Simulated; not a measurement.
**Mg2CdS: single-point calculation**

The run: single-point calculation of Mg2CdS (I4/mmm, 8 atoms in the cell). Method and program: DFT PBE, scalar-relativistic, plane waves, PAW, no spin polarisation.

The structure was made by a generator, so it may or may not be a known phase.

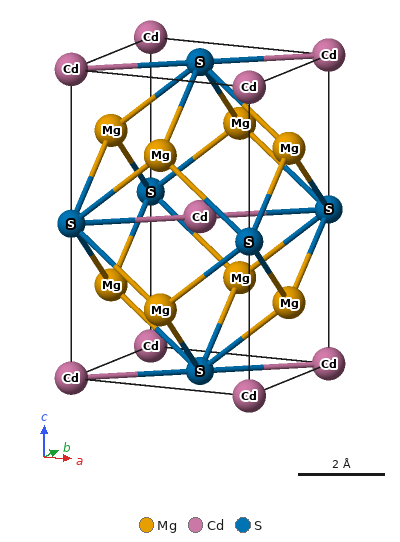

Fig. 1: The structure (ball-and-stick view of the cell of the calculation, seen slightly off an axis). An atom can appear more than once, as a periodic image.

### Summary

| quantity | value |
| --- | --- |
| outcome | converged |
| space group (tolerance 0.01 Å) | I4/mmm (139) |
| electrons treated | 92 |
| free energy | −26009.3615 eV |
| Fermi energy | 8.782 eV |
| gap on the k-point mesh | none (metallic) |
| pressure | 0.09 GPa |
| largest force (length of the vector) | under 0.001 eV/Å |
| hardware | 1 thread of Arm Neoverse V1, 24 GiB of memory available, shared host |
| wall time | 11 s |
| peak memory | 0.46 GiB |

### Input
```yaml
crystal:
  lattice:
    - [-2.587465814, 2.587465814, 3.1668570688]
    - [2.587465814, -2.587465814, 3.1668570688]
    - [5.174931628, 5.174931628, 0.0]
  atoms:
    - { symbol: Mg, position: [0.5, 1.0, 0.25] }
    - { symbol: Mg, position: [0.0, 0.5, 0.75] }
    - { symbol: Mg, position: [1.0, 0.5, 0.25] }
    - { symbol: Mg, position: [0.5, 0.0, 0.75] }
    - { symbol: Cd, position: [1.0, 0.0, 0.0] }
    - { symbol: Cd, position: [0.5, 0.5, 0.5] }
    - { symbol: S, position: [0.5, 0.5, 1.0] }
    - { symbol: S, position: [1.0, 1.0, 0.5] }
basis:
  ecutwfc: 420
kpoints:
  mp_grid: { grid: [4, 4, 4] }
hamiltonian:
  xc: pbe
scf:
  occupations: { method: gaussian, width: 0.2 }
  lower_state_search: "off"
output:
  forces: true
  stress: true
  eigenvalues: true
```

Command:
```bash
dft run input.yaml --threads 1 --pin off --max-ram 2560MiB --backend cpu --events-out ev --progress --plain --runs-dir out
```

### Output
```
Engine: dft, aarch64-unknown-linux-gnu
Pseudopotentials: kind: paw
Pseudopotential: Mg, paw, valence charge 10, recommended cutoff 420 eV (normal), Mg.paw
Pseudopotential: Cd, paw, valence charge 20, recommended cutoff 420 eV (normal), Cd.paw
Pseudopotential: S, paw, valence charge 6, recommended cutoff 420 eV (normal), S.paw
Functional definition: PBE
  parameter kappa = 0.804
  parameter beta = 0.06672455060314922
  exchange = pbe_x(kappa = kappa, mu = beta*pi^2/3)
  correlation = pbe_c(beta = beta)
Crystal: 8 atoms, lattice volume = 169.616 Å³
Basis set: ecut = 420 eV, 3323 PW (Γ), exchange–correlation on 72×72×100 points (8 copies of the dense FFT grid, shifted against one another)
Bands: 56, of which v1, the nominal top of the filled ones, is band 46 counted from 1 (45 counted from 0)
Symmetry: 16 space group operations
Space group: I4/mmm (ITA 139), of the structure as read, at distance tolerance 5.5e-5 Å
k-points: 21 of 64
Non-local potential: Mg, projectors of the file, l = 0: 3, l = 1: 2, l = 2: 1
Non-local potential: Cd, projectors of the file, l = 0: 3, l = 1: 2, l = 2: 2, l = 3: 1
Non-local potential: S, projectors of the file, l = 0: 2, l = 1: 2, l = 2: 2
PAW form: soft (Blöchl's): semilocal exchange-correlation on the pseudo side does not see the compensation charge
PAW one-centre angular grid: Mg, 110 points (default); XC on 64 Gauss nodes
PAW one-centre angular grid: Cd, 590 points (default); XC on 64 Gauss nodes
PAW one-centre angular grid: S, 110 points (default); XC on 64 Gauss nodes
Initial density: superposition of atomic densities (neutral atoms: chi_scale 0, normalization atom), corrected by the library's trained network
Initial wavefunctions: pseudopotential atomic-orbital guess
Functional: x = pbe(κ = 0.804, μ = 0.2195149727645171), c = pbe(β = 0.06672455060314922)
SCF iter   1: F=—  HF=-26009.363433 eV  |F-HF|=—  |Δ(HF+E_count)|=         —  Δρ=2.82e-3  dr2=1.55e-2  ethr=1.77e-3  ⟨swp⟩=8.5  Hψ=4552  notcnv=0
preconditioner: auto → Kerker (q_TF=auto, 2.464 Å⁻¹)  [metal: Δε(μ)=0.175 eV  Ē_g=9.522 eV  σ=0.200 eV  W_gap=0.39  n_scr=40 (ndim 8)  ℏωp=18.9 eV  f_vac=0.000  D(μ)=3.40/eV (n_scr^D=18)]
SCF iter   2: F=—  HF=-26009.362848 eV  |F-HF|=—  |Δ(HF+E_count)|=   5.86e-4  Δρ=1.77e-3  dr2=7.65e-3  ethr=1.68e-5  ⟨swp⟩=2.0  Hψ=1447  notcnv=0
SCF iter   3: F=—  HF=-26009.361565 eV  |F-HF|=—  |Δ(HF+E_count)|=   1.28e-3  Δρ=5.05e-4  dr2=6.46e-4  ethr=8.32e-6  ⟨swp⟩=2.0  Hψ=1186  notcnv=0
SCF iter   4: F=—  HF=-26009.361424 eV  |F-HF|=—  |Δ(HF+E_count)|=   1.40e-4  Δρ=1.62e-4  dr2=4.12e-5  ethr=7.02e-7  ⟨swp⟩=2.0  Hψ=1544  notcnv=0
SCF iter   5: F=—  HF=-26009.361505 eV  |F-HF|=—  |Δ(HF+E_count)|=   8.10e-5  Δρ=2.49e-5  dr2=1.56e-6  ethr=4.48e-8  ⟨swp⟩=2.0  Hψ=1582  notcnv=0
SCF iter   6: F=—  HF=-26009.361505 eV  |F-HF|=—  |Δ(HF+E_count)|=   1.16e-7  Δρ=8.32e-6  dr2=1.33e-7  ethr=1.70e-9  ⟨swp⟩=2.0  Hψ=1587  notcnv=0
SCF iter   7: F=-26009.361505 eV  HF=-26009.361505 eV  |F-HF|=3.25e-9  |Δ(HF+E_count)|=   5.70e-9  Δρ=2.02e-6  dr2=9.94e-9  ethr=1.09e-10  ⟨swp⟩=9.4  Hψ=4556  notcnv=0
SCF 1 converged in 7 iterations: F = -26009.361505 eV  dr2 = 9.94e-9
  greatest PAW one-centre occupation: 1.000 electrons in one spin orbital (limit 2), on the Cd atom at site 5 (counted from 0), in its partial waves of l = 0
```

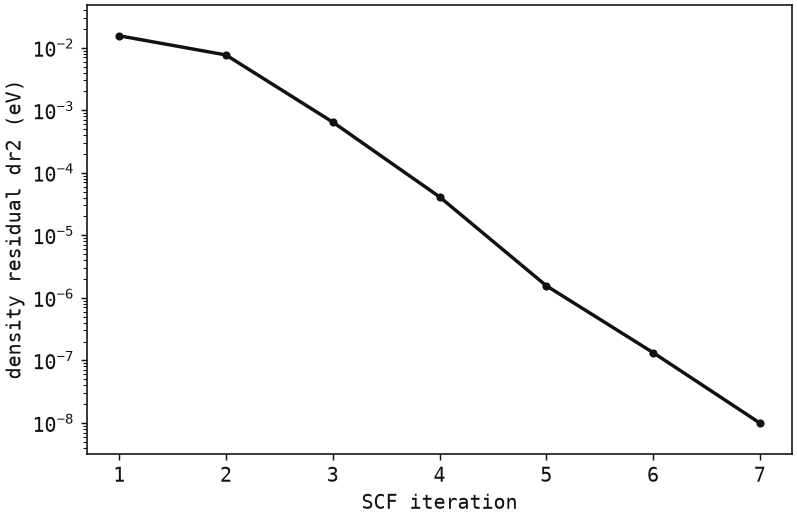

Fig. 2: Convergence of the self-consistent field: density residual dr2 against the SCF iteration. The residual falls at every step.

```
SCF converged after 7 iterations
Free energy (F): -26009.361505 eV
Harris-Foulkes:  -26009.361505 eV  (|F-HF|=3.25e-9)
Internal energy: -26009.293123 eV  (E = F + TS)
E sigma→0 (E₀):  -26009.327314 eV
Entropy (-TS):   -0.068382 eV (-8.548 meV/atom)
Fermi energy:    8.782226 eV
--- Per-component energies (eV) ---
  E_band       = -2337.266339
  E_kinetic    = 1522.304721
  E_local      = -13812.790297  (includes V_loc(G=0)·N_el)
  E_nonlocal   = 502.826186
  E_hartree    = 5709.384169
  E_xc         = -662.777559
  E_vxc        = -766.692035  (∫ρ·V_xc dr)
  E_paw        = -10534.927719  (= ΣΔE_a)
  E_vpaw       = -1201.683934  (= ΣTr[D̂ρ^β])
  E_aug_tail   = 0.000024  (compensation charges beyond the density's cutoff)
  E_ewald      = -8733.312648
  E_smearing   = -0.068382  (= −TS)
  E_closure    = -0.000000  (closes the sum)
  Σ components = -26009.361505   (vs F -26009.361505, Δ=0.00e0)
--- Forces (eV/Å), atoms counted from 1 ---
  atom   1  Mg    -0.00000000    -0.00000000     0.00000000
  atom   2  Mg    -0.00000000     0.00000000     0.00000000
  atom   3  Mg    -0.00000000    -0.00000000     0.00000000
  atom   4  Mg    -0.00000000     0.00000000     0.00000000
  atom   5  Cd     0.00000000     0.00000000    -0.00000000
  atom   6  Cd     0.00000000     0.00000000    -0.00000000
  atom   7  S      0.00000000     0.00000000    -0.00000000
  atom   8  S      0.00000000     0.00000000    -0.00000000
  max |Σ_I F_I| component: 1.32e-16 eV/Å
--- Stress (GPa, compression-positive) ---
        0.012405       0.010975       0.000000
        0.010975       0.012405       0.000000
       -0.000000       0.000000       0.249090
  P = ⅓ Tr σ = 0.0913 GPa (0.913 kbar)
--- Band table (eV; the first three rows and the last of 21) ---
  k-point 0: bands = ["-94.3068", "-94.3068", "-68.0807", "-68.0806", "-68.0795", "-68.0794", "-55.3590", "-55.3589", "-55.3452", "-55.3452", "-55.3446", "-55.3446", "-34.8463", "-34.8443", "-34.8439", "-34.8437", "-34.8431", "-34.8425", "-34.8422", "-34.8413", "-34.8282", "-34.8279", "-34.8108", "-34.8106", "-4.5375", "-4.2583", "-0.3234", "-0.2849", "-0.2842", "-0.2721", "-0.2335", "-0.2050", "-0.1707", "-0.1655", "-0.1496", "-0.0732", "2.8237", "3.4447", "4.4427", "4.7218", "4.7643", "5.2056", "5.4094", "5.4111", "8.8630", "9.7260", "10.0315", "10.2107", "10.7162", "10.7172", "10.8273", "10.8282", "12.0269", "12.0763", "12.4375", "12.8413"]
  k-point 1: bands = ["-94.3068", "-94.3068", "-68.0807", "-68.0806", "-68.0795", "-68.0794", "-55.3590", "-55.3589", "-55.3452", "-55.3452", "-55.3446", "-55.3446", "-34.8458", "-34.8439", "-34.8439", "-34.8437", "-34.8436", "-34.8424", "-34.8423", "-34.8418", "-34.8281", "-34.8279", "-34.8108", "-34.8107", "-4.4955", "-4.2976", "-0.3177", "-0.2905", "-0.2735", "-0.2671", "-0.2399", "-0.2175", "-0.1751", "-0.1625", "-0.1543", "-0.1079", "2.8153", "3.2179", "4.5435", "4.8575", "5.0806", "5.1715", "5.3171", "5.8081", "9.0159", "9.1705", "9.3160", "9.7754", "9.8733", "10.1967", "10.9710", "11.6700", "11.8026", "12.8147", "13.0085", "13.5376"]
  k-point 2: bands = ["-94.3068", "-94.3068", "-68.0806", "-68.0806", "-68.0795", "-68.0795", "-55.3589", "-55.3589", "-55.3452", "-55.3452", "-55.3446", "-55.3446", "-34.8447", "-34.8447", "-34.8438", "-34.8438", "-34.8428", "-34.8428", "-34.8423", "-34.8423", "-34.8280", "-34.8280", "-34.8107", "-34.8107", "-4.3952", "-4.3952", "-0.3041", "-0.3041", "-0.2543", "-0.2543", "-0.2465", "-0.2465", "-0.1704", "-0.1704", "-0.1494", "-0.1494", "2.9239", "2.9239", "4.8002", "4.8002", "5.0865", "5.0865", "5.9908", "5.9908", "8.4557", "8.4557", "9.4707", "9.4707", "9.6631", "9.6631", "11.3491", "11.3491", "13.2505", "13.2505", "13.2959", "13.2959"]
  k-point 20: bands = ["-94.3068", "-94.3068", "-68.0805", "-68.0805", "-68.0796", "-68.0796", "-55.3590", "-55.3590", "-55.3452", "-55.3452", "-55.3446", "-55.3446", "-34.8455", "-34.8455", "-34.8444", "-34.8444", "-34.8431", "-34.8431", "-34.8408", "-34.8408", "-34.8283", "-34.8283", "-34.8105", "-34.8105", "-4.2202", "-4.2202", "-0.2927", "-0.2927", "-0.2708", "-0.2708", "-0.2081", "-0.2081", "-0.1604", "-0.1604", "-0.0731", "-0.0731", "3.4266", "3.4266", "3.7272", "3.7272", "3.7788", "3.7788", "6.4612", "6.4612", "8.3250", "8.3250", "8.8330", "8.8330", "9.9448", "9.9448", "11.6255", "11.6255", "12.7911", "12.7911", "14.8614", "14.8614"]
```
